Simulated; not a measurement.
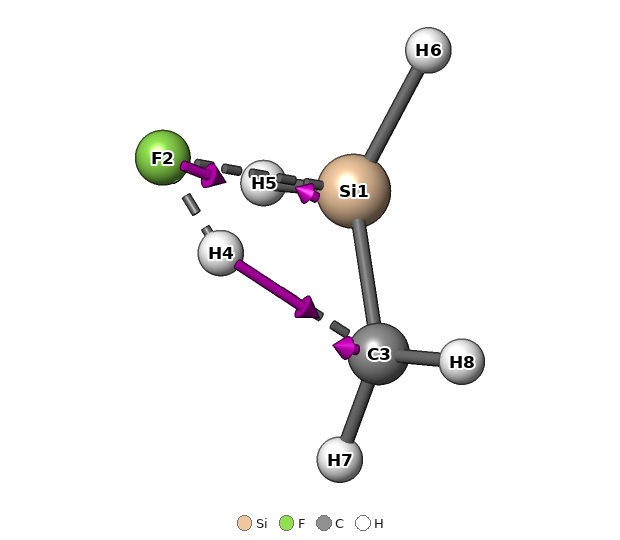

The arrows show one normal mode. Broken sticks mark bonds that form or break. Harmonic vibrations computed with RKS PBE0-D4/def2-TZVP at a stationary point of the same level. It is a saddle point of order 1.

**At what wavenumber does it lie?**

313i cm⁻¹; it is mode 1 of 18 counted from the lowest. It is the reaction coordinate: F2–H4 forms (1.02 Å), Si1–F2 breaks (2.21 Å), C3–H4 breaks (1.80 Å), or the reverse.

Run time: the PBE0-D4/def2-TZVP vibrational analysis behind this (8 atoms in its input) needed 37 s (wall time) on 2 threads of Intel Xeon 6975P-C. The host was shared, so the time is rough. The program was a development build.
